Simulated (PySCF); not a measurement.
Run report: CH10FGeNSi2, geometry relaxation

CH10FGeNSi2, SMILES F[SiH2][CH]([GeH3])N[SiH3], computed with PBE0-D3(BJ)/def2-SVP geometry optimisation, gas phase (PySCF 2.14.0).

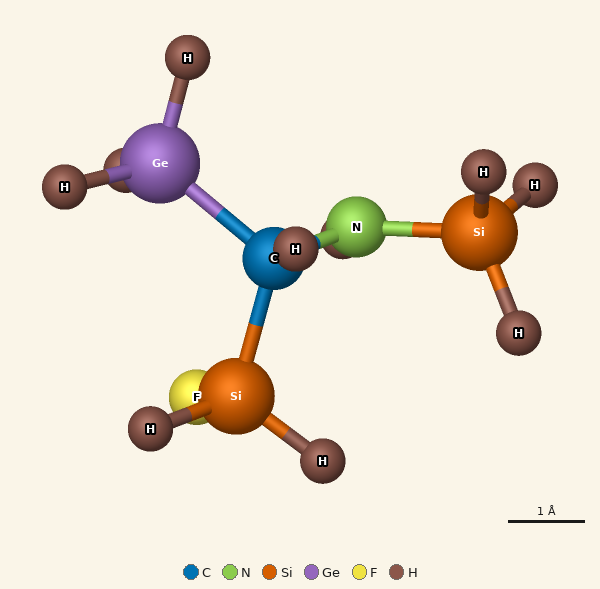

Fig. 1: The input geometry (ball-and-stick view, seen on its broad side). Sticks mark near contacts.

## Results in brief

| quantity | value |
| --- | --- |
| outcome | converged |
| total energy | −2853.453176 hartree |
| dipole moment | 1.07 D |
| point group | C1 |
| hardware | 1 CPU thread, shared host |
| wall time | 3.1 min |
| peak memory | 0.82 GiB |

## The input
```
{"job": {"xc": "PBE0", "basis": "def2-SVP", "d3": "d3bj", "grid": 2, "kind": "geom", "shake": 0.01}, "charge": 0, "multiplicity": 1}
C     -0.211169    -0.259745     0.374828
N      0.880472     0.401384    -0.311023
Si     2.286127    -0.434140    -0.795808
Ge    -0.917192     1.064447     1.699159
Si    -1.574759    -0.822018    -0.857125
F     -2.144200     0.546578    -1.508398
H      0.172843    -1.096114     0.915593
H      0.590160     1.183983    -0.883946
H      2.823567    -1.052343     0.450857
H      2.092899    -1.494039    -1.779447
H      3.158951     0.613839    -1.316954
H     -1.452089     2.289424     1.019648
H     -2.103997     0.518375     2.517975
H      0.114255     1.514277     2.644136
H     -2.714308    -1.446379    -0.186482
H     -1.013012    -1.538845    -1.960869
```

The first line tells a small driver script what to run in PySCF; the rest is the geometry in Å.

Launched with:
```bash
OMP_NUM_THREADS=1 python <driver script> task.json out
```

## Log
```
step   0  E = -2853.44227511  max force = 0.025487
step   1  E = -2853.45241953  max force = 0.005253
step   2  E = -2853.45287712  max force = 0.001579
step   3  E = -2853.45295014  max force = 0.001735
step   4  E = -2853.45301483  max force = 0.000895
step   5  E = -2853.45306564  max force = 0.000769
step   6  E = -2853.45312952  max force = 0.001038
step   7  E = -2853.45315590  max force = 0.000926
step   8  E = -2853.45316926  max force = 0.000638
step   9  E = -2853.45317592  max force = 0.000348
optimisation converged
```

## Trajectory as extended XYZ (Å, eV, eV/Å), 7 of the 10 frames kept, from step=0 to step=9
```
16
Properties=species:S:1:pos:R:3:forces:R:3 step=0 energy=-77646.11923
C    -0.2112   -0.2597    0.3748   -1.3106   1.1884  -0.7408
N     0.8805    0.4014   -0.3110   -0.5525   0.3309  -0.1767
Si    2.2861   -0.4341   -0.7958    0.4854   0.0278   0.6911
Ge   -0.9172    1.0644    1.6992   -0.9204  -1.0362  -0.2902
Si   -1.5748   -0.8220   -0.8571    0.4853   0.9132   1.2812
F    -2.1442    0.5466   -1.5084   -0.1521   0.5538  -0.1881
H     0.1728   -1.0961    0.9156    0.3670  -1.0291   0.7980
H     0.5902    1.1840   -0.8840   -0.0908   0.1608  -0.0403
H     2.8236   -1.0523    0.4509    0.1706  -0.1393  -0.0240
H     2.0929   -1.4940   -1.7794   -0.0565  -0.5938  -0.5658
H     3.1589    0.6138   -1.3170    0.5300   0.2890  -0.3243
H    -1.4521    2.2894    1.0196   -0.1556   0.5484  -0.5922
H    -2.1040    0.5184    2.5180   -0.0345  -0.1825   0.0062
H     0.1143    1.5143    2.6441    1.1255   0.2491   0.8013
H    -2.7143   -1.4464   -0.1865   -0.3468  -0.4429   0.1990
H    -1.0130   -1.5389   -1.9609    0.4561  -0.8378  -0.8343
16
Properties=species:S:1:pos:R:3:forces:R:3 step=2 energy=-77646.40773
C    -0.2303   -0.2437    0.3341    0.0200  -0.0561   0.0441
N     0.8512    0.3977   -0.4090   -0.0812   0.0755  -0.0428
Si    2.3402   -0.3705   -0.8612    0.0233  -0.0700  -0.0070
Ge   -0.8747    0.9951    1.7435    0.0242   0.0150  -0.0355
Si   -1.5835   -0.8168   -0.8334    0.0066  -0.0252  -0.0012
F    -2.1577    0.5497   -1.5214   -0.0046  -0.0250  -0.0142
H     0.1640   -1.1212    0.8796   -0.0068   0.0018  -0.0142
H     0.5399    1.1963   -0.9531    0.0299   0.0235   0.0015
H     2.9470   -0.9766    0.3634    0.0032   0.0052   0.0096
H     2.1997   -1.4774   -1.8677    0.0032   0.0043   0.0131
H     3.2301    0.6784   -1.4386   -0.0212   0.0156   0.0048
H    -1.3436    2.2900    1.0555    0.0050   0.0027   0.0138
H    -2.0484    0.3777    2.5287   -0.0190  -0.0052   0.0113
H     0.2904    1.3180    2.6944    0.0020  -0.0235   0.0005
H    -2.7169   -1.5048   -0.1504   -0.0087   0.0380   0.0294
H    -1.0370   -1.6722   -1.9248    0.0240   0.0234  -0.0131
16
Properties=species:S:1:pos:R:3:forces:R:3 step=3 energy=-77646.40972
C    -0.2286   -0.2380    0.3238   -0.0892   0.0606  -0.0142
N     0.8433    0.4150   -0.4220    0.0349  -0.0558  -0.0401
Si    2.3286   -0.3746   -0.8544    0.0275   0.0643   0.0064
Ge   -0.8654    0.9915    1.7440   -0.0017  -0.0647   0.0056
Si   -1.5813   -0.8168   -0.8403    0.0022  -0.0210  -0.0067
F    -2.1680    0.5399   -1.5350   -0.0021   0.0165  -0.0136
H     0.1710   -1.1164    0.8621    0.0235  -0.0092   0.0023
H     0.5365    1.2133   -0.9697    0.0011  -0.0174   0.0250
H     2.9247   -0.9556    0.3878    0.0029  -0.0054  -0.0011
H     2.1926   -1.4993   -1.8399   -0.0140  -0.0047   0.0080
H     3.2181    0.6679   -1.4425    0.0154  -0.0044  -0.0134
H    -1.3324    2.2975    1.0835   -0.0050   0.0370  -0.0274
H    -2.0360    0.3688    2.5305   -0.0188  -0.0008   0.0099
H     0.3063    1.2902    2.6910    0.0309  -0.0038   0.0259
H    -2.7098   -1.4976   -0.1432   -0.0086  -0.0017   0.0083
H    -1.0292   -1.6660   -1.9360    0.0008   0.0104   0.0249
16
Properties=species:S:1:pos:R:3:forces:R:3 step=4 energy=-77646.41148
C    -0.2374   -0.2443    0.3211   -0.0202   0.0396  -0.0225
N     0.8400    0.4011   -0.4252   -0.0079  -0.0287  -0.0405
Si    2.3379   -0.3678   -0.8537   -0.0152   0.0385   0.0460
Ge   -0.8605    0.9875    1.7440   -0.0060  -0.0403   0.0276
Si   -1.5940   -0.8154   -0.8412    0.0070  -0.0110  -0.0064
F    -2.1691    0.5409   -1.5466    0.0000   0.0170  -0.0058
H     0.1560   -1.1257    0.8595    0.0188  -0.0118  -0.0045
H     0.5325    1.1993   -0.9719    0.0087   0.0023   0.0104
H     2.9419   -0.9348    0.3915    0.0105  -0.0051  -0.0070
H     2.2166   -1.4990   -1.8330   -0.0067  -0.0065  -0.0006
H     3.2117    0.6857   -1.4467    0.0047  -0.0071  -0.0082
H    -1.3080    2.3043    1.0881    0.0029   0.0147  -0.0144
H    -2.0413    0.3787    2.5293    0.0004   0.0085  -0.0049
H     0.3170    1.2625    2.6930    0.0115   0.0004   0.0162
H    -2.7288   -1.4801   -0.1378   -0.0006  -0.0048  -0.0040
H    -1.0440   -1.6729   -1.9306   -0.0079  -0.0056   0.0187
16
Properties=species:S:1:pos:R:3:forces:R:3 step=6 energy=-77646.41460
C    -0.2581   -0.2502    0.2948    0.0534  -0.0016   0.0297
N     0.8204    0.3878   -0.4555   -0.0356  -0.0012  -0.0260
Si    2.3460   -0.3494   -0.8318   -0.0164  -0.0140   0.0156
Ge   -0.8305    0.9615    1.7557    0.0049   0.0229   0.0075
Si   -1.6300   -0.8002   -0.8580   -0.0014   0.0285   0.0090
F    -2.1774    0.5570   -1.5846    0.0121  -0.0050   0.0103
H     0.1312   -1.1469    0.8125   -0.0079  -0.0061  -0.0221
H     0.5168    1.1848   -1.0051    0.0065   0.0182   0.0024
H     2.9710   -0.8390    0.4360    0.0050   0.0052   0.0000
H     2.2568   -1.5323   -1.7521    0.0022  -0.0020  -0.0002
H     3.1890    0.6980   -1.4784   -0.0057  -0.0015   0.0041
H    -1.2122    2.3180    1.1337    0.0091  -0.0186   0.0131
H    -2.0399    0.3927    2.5274    0.0049  -0.0001  -0.0074
H     0.3604    1.1515    2.7133   -0.0205   0.0027  -0.0122
H    -2.7756   -1.4272   -0.1375    0.0010  -0.0063  -0.0150
H    -1.0975   -1.6863   -1.9307   -0.0115  -0.0208  -0.0090
16
Properties=species:S:1:pos:R:3:forces:R:3 step=8 energy=-77646.41568
C    -0.2675   -0.2562    0.2737    0.0233  -0.0150   0.0328
N     0.8049    0.3782   -0.4855   -0.0156  -0.0071  -0.0219
Si    2.3489   -0.3405   -0.8123    0.0105  -0.0083  -0.0043
Ge   -0.8024    0.9357    1.7654   -0.0044   0.0101  -0.0094
Si   -1.6575   -0.7773   -0.8707   -0.0058   0.0102  -0.0024
F    -2.1690    0.5905   -1.6027    0.0028   0.0011   0.0023
H     0.1167   -1.1702    0.7644   -0.0057   0.0015  -0.0070
H     0.5050    1.1770   -1.0341    0.0029   0.0055   0.0083
H     2.9884   -0.7484    0.4776   -0.0002   0.0022   0.0012
H     2.2858   -1.5726   -1.6678   -0.0016   0.0013   0.0030
H     3.1688    0.6910   -1.5115   -0.0011   0.0015   0.0015
H    -1.1351    2.3180    1.1759   -0.0024  -0.0033   0.0038
H    -2.0318    0.3908    2.5218    0.0014  -0.0054   0.0003
H     0.3901    1.0648    2.7297   -0.0013   0.0033  -0.0024
H    -2.8171   -1.3721   -0.1457   -0.0025   0.0025  -0.0021
H    -1.1579   -1.6889   -1.9388   -0.0004   0.0000  -0.0037
16
Properties=species:S:1:pos:R:3:forces:R:3 step=9 energy=-77646.41586
C    -0.2676   -0.2603    0.2705    0.0006  -0.0111   0.0155
N     0.8023    0.3719   -0.4934   -0.0027  -0.0118  -0.0179
Si    2.3509   -0.3416   -0.8086    0.0102   0.0040  -0.0017
Ge   -0.7958    0.9282    1.7674   -0.0045  -0.0017  -0.0071
Si   -1.6647   -0.7669   -0.8724   -0.0034  -0.0038  -0.0065
F    -2.1600    0.6084   -1.6013   -0.0023   0.0055  -0.0021
H     0.1137   -1.1795    0.7532   -0.0018   0.0024   0.0018
H     0.5034    1.1728   -1.0395    0.0029   0.0010   0.0091
H     2.9951   -0.7264    0.4861   -0.0002  -0.0010   0.0001
H     2.2940   -1.5861   -1.6460   -0.0025   0.0002   0.0023
H     3.1635    0.6857   -1.5221    0.0011   0.0004  -0.0011
H    -1.1230    2.3139    1.1842   -0.0057   0.0040  -0.0020
H    -2.0276    0.3840    2.5204    0.0007  -0.0042   0.0035
H     0.3958    1.0500    2.7329    0.0064   0.0021   0.0021
H    -2.8311   -1.3501   -0.1493   -0.0027   0.0060   0.0032
H    -1.1786   -1.6841   -1.9425    0.0040   0.0079   0.0008
```

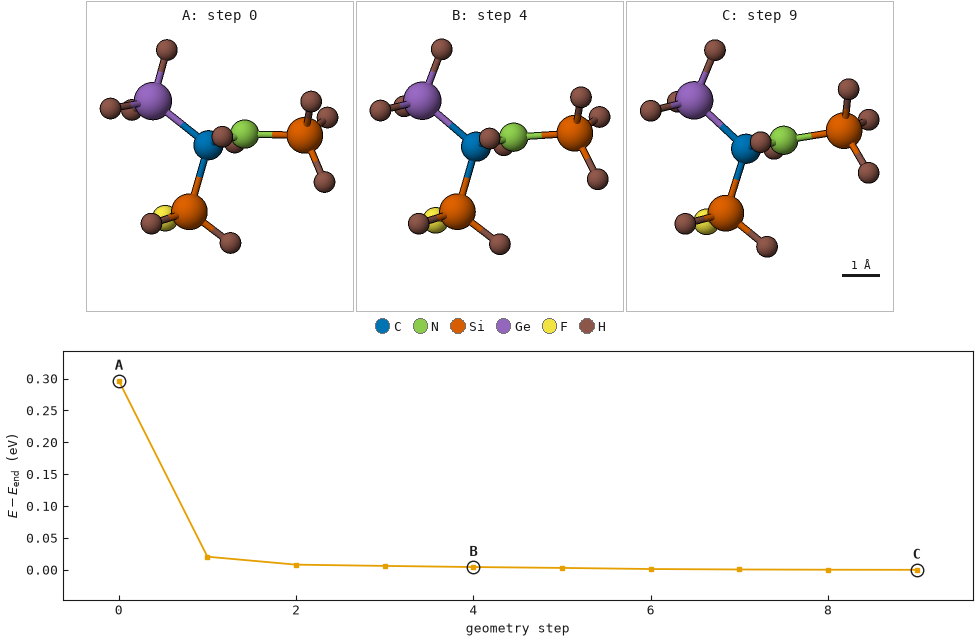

Fig. 2: Frames of the relaxation (ball-and-stick view, seen on its broad side) above the curves, on which the letters mark them (steps are counted from 0).

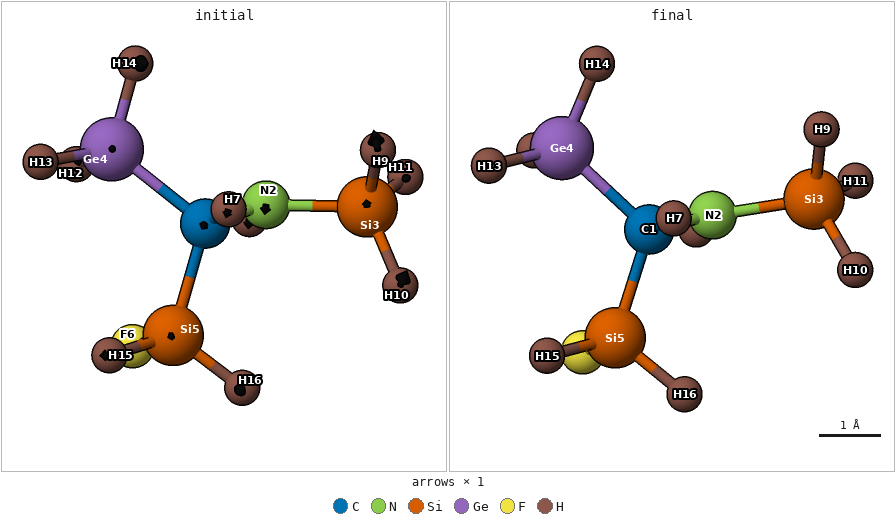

Fig. 3: Before (left) and after (right) the relaxation, at one scale (ball-and-stick view, seen on its broad side). The black arrows give the displacements, at true length. Over 9 geometry steps the energy falls by 0.297 eV. The largest force component goes from 1.3 to 0.018 eV/Å. The atom that moves furthest after the best rigid fit is H9 (0.42 Å). Largest moves by element: H 0.42 Å, N 0.18 Å, F 0.15 Å, Si 0.14 Å, C 0.13 Å, Ge 0.08 Å. Distances before and after: Ge4–H14 1.469 → 1.538 Å, Si5–H16 1.431 → 1.491 Å, C1–Si5 1.922 → 1.875 Å, Si3–H10 1.459 → 1.501 Å. Among the angles that change: H15–Si5–H16 116.5° → 111.3°, H12–Ge4–H13 104.8° → 109.4°, N2–Si3–H9 105.2° → 109.4°. (Atoms are counted from 1 in the order of the input.)

Hardware used: one thread of Arm Neoverse V2. The machine was shared with other jobs.
